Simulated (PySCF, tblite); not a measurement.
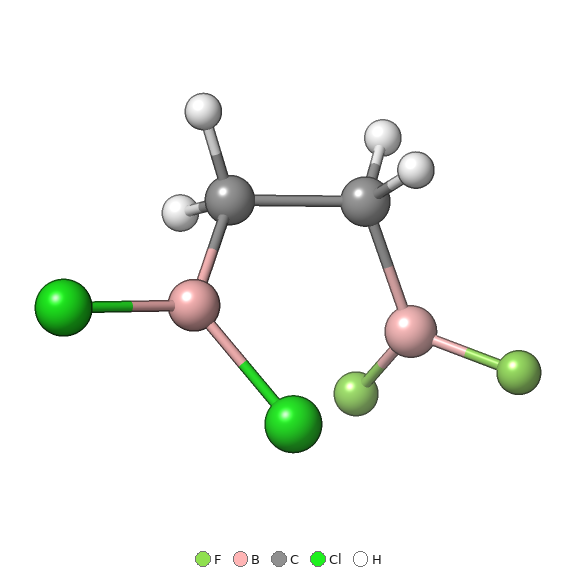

The picture shows a molecular structure as a ball-and-stick model.

The computed structure is the end point of a GFN2-xTB optimisation. A GFN2-xTB frequency run at this geometry shows a minimum.

What is the molecular formula?

C₂H₄B₂Cl₂F₂, 12 atoms: 2 carbon, 4 hydrogen, 2 boron, 2 chlorine and 2 fluorine.

Give the symmetry (Schoenflies symbol).

C1.

Count the bonded pairs by element.

4 C–H, 2 B–F, 2 C–B, 2 B–Cl, 1 C–C.

Does it have rings?

It has no ring.

The parts below concern this one geometry. Atoms keep their numbers from picture to picture.

## Geometry

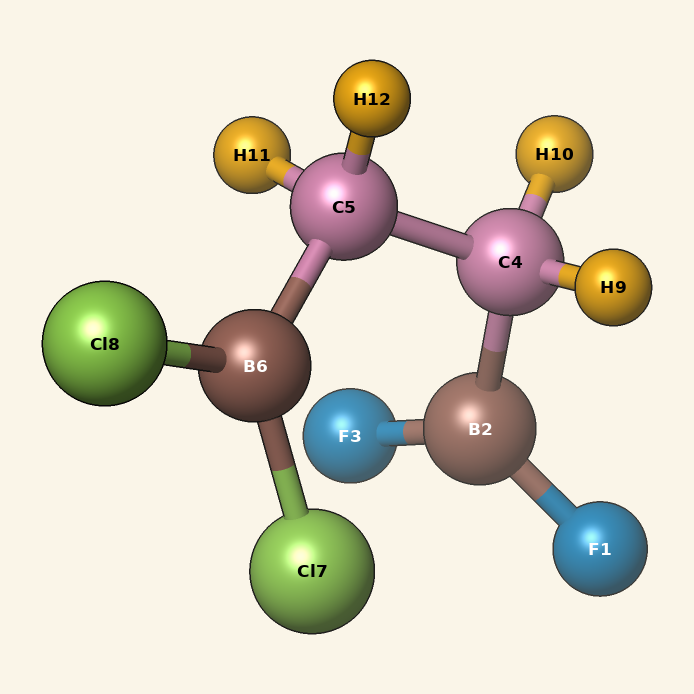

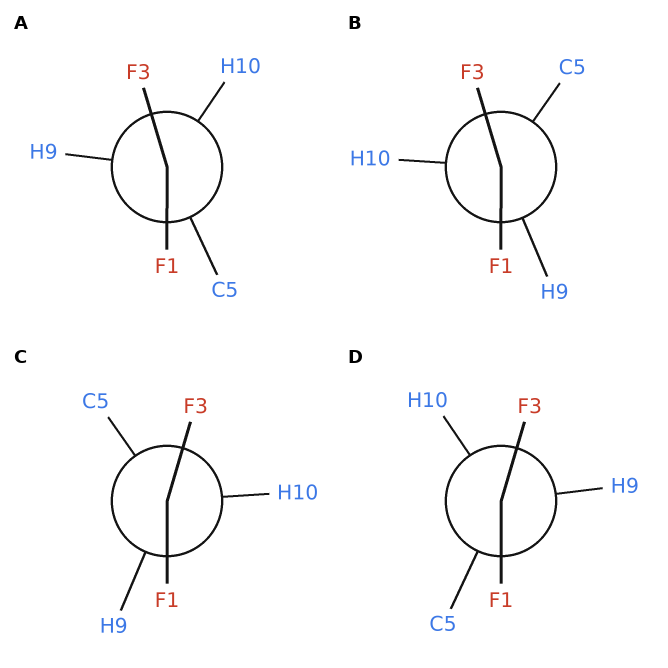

Depth is shown by fading: the farther an atom, the more it takes the colour of the background. Bonds that would overlap in a projection are set slightly apart. A GFN2-xTB frequency run at this geometry shows a minimum.

Which Newman projection shows the view along B2–C4, with B2 in front?

B. The torsion angle F1–B2–C4–C5 is −145°, anticlinal.

## Excitation

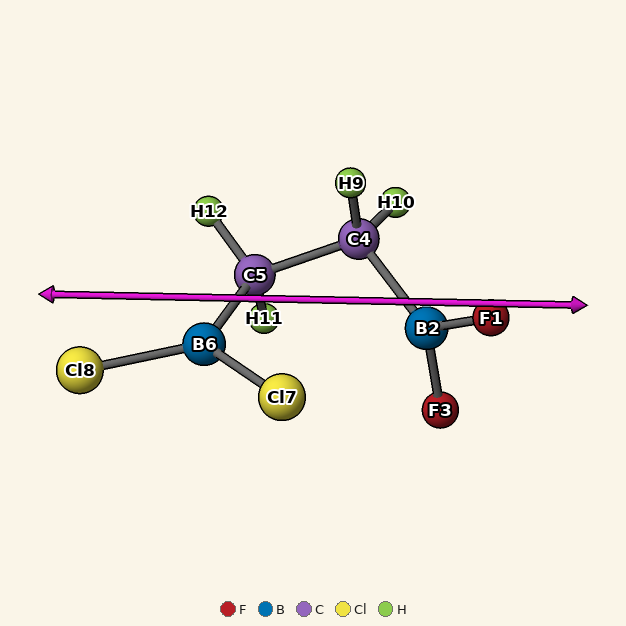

The double arrow shows the direction of the transition dipole to excited singlet state 4 (its length means nothing). A GFN2-xTB frequency run at this geometry shows a minimum. Level of theory: TDDFT ωB97X-D/def2-SVPD, vertical, gas phase, core orbitals frozen in the response (PySCF 2.14.0).

How is the transition polarised?

Close to the long direction F1···Cl8.

Give its energy, strength and character.

7.51 eV (165 nm), oscillator strength 0.16, mainly HOMO−3 → LUMO (weight 0.94); transition dipole 2.41 D.

## Quadrupole coupling

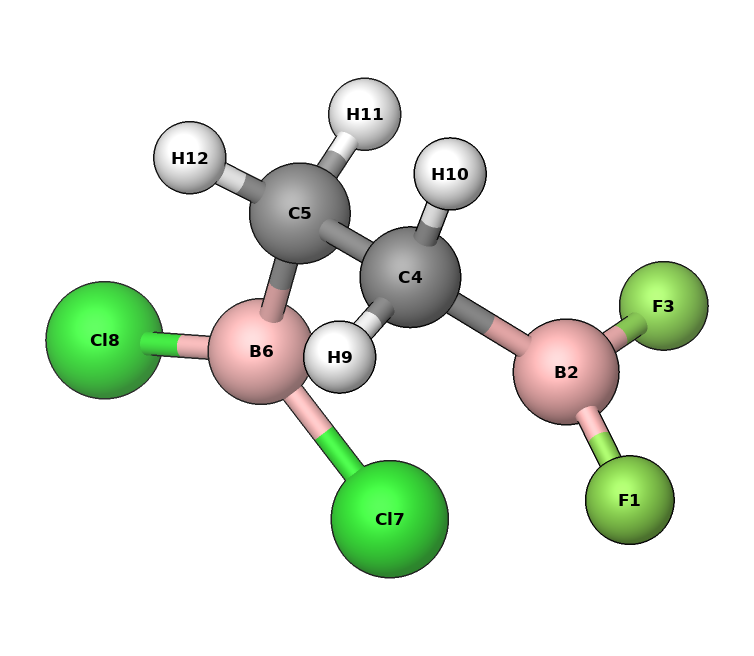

A GFN2-xTB frequency run at this geometry shows a minimum. Electric field gradients from the ground-state density, PBE0/pcSseg-1 (PySCF 2.14.0), non-relativistic apart from any core potentials.

Give the largest field-gradient component, the quadrupole coupling constant and the asymmetry for 11B at B2 (Q = 40.59 mb), 11B at B6 (Q = 40.59 mb), 35Cl at Cl7 (Q = −81.7 mb), 35Cl at Cl8 (Q = −81.7 mb), 2H at H9 (Q = 2.86 mb), 2H at H10 (Q = 2.86 mb), 2H at H11 (Q = 2.86 mb), 2H at H12 (Q = 2.86 mb).

| atom | V_zz (a.u.) | e²qQ/h (MHz) | η |
| --- | --- | --- | --- |
| B2 | 0.373 | 3.56 | 0.63 |
| B6 | 0.378 | 3.61 | 0.71 |
| Cl7 | 1.857 | −35.6 | 0.45 |
| Cl8 | 2.031 | −39.0 | 0.73 |
| H9 | 0.309 | 0.208 | 0.04 |
| H10 | 0.310 | 0.208 | 0.02 |
| H11 | 0.303 | 0.204 | 0.02 |
| H12 | 0.309 | 0.208 | 0.02 |

## Charges

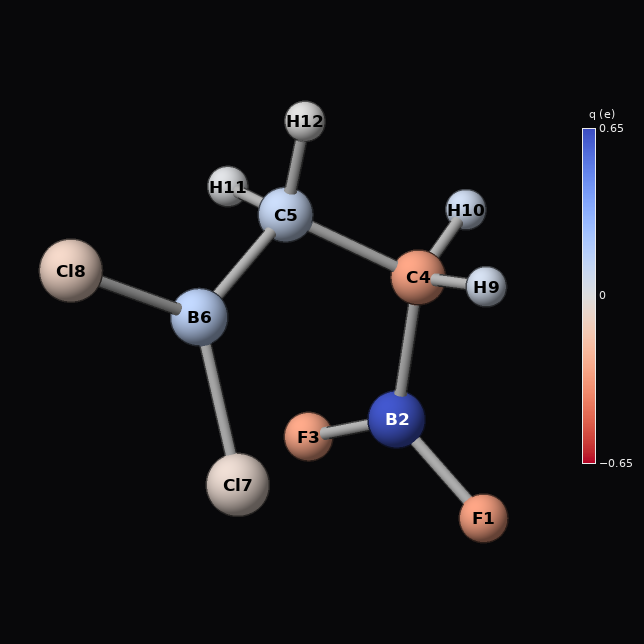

Atoms are coloured by their ESP-fitted charges. A GFN2-xTB frequency run at this geometry shows a minimum. Method: PBE0/pcSseg-1, gas phase (PySCF 2.14.0).

Which atom carries the highest charge (most positive or least negative)?

B2 (0.62 e).

And the lowest?

F1, C4 (−0.30 e).

List the ESP-fitted charges.

```tsv
atom	value (e)
F1	−0.30
B2	0.62
F3	−0.29
C4	−0.30
C5	0.11
B6	0.14
Cl7	−0.05
Cl8	−0.09
H9	0.06
H10	0.08
H11	0.01
H12	0.00
```

The geometry is semi-empirical. Around B such bond lengths and angles can be off by a tenth of an ångström or more and by several degrees, and values that hang on the shape move with them.

Wall time of the runs with 12 atoms in the input: PBE0/pcSseg-1 NMR shielding in PySCF, 81 s; TDDFT wB97X-D/def2-SVPD in PySCF, 1.8 min. They ran on one thread of Intel Xeon at 2.5 GHz. The hosts were shared with other jobs.
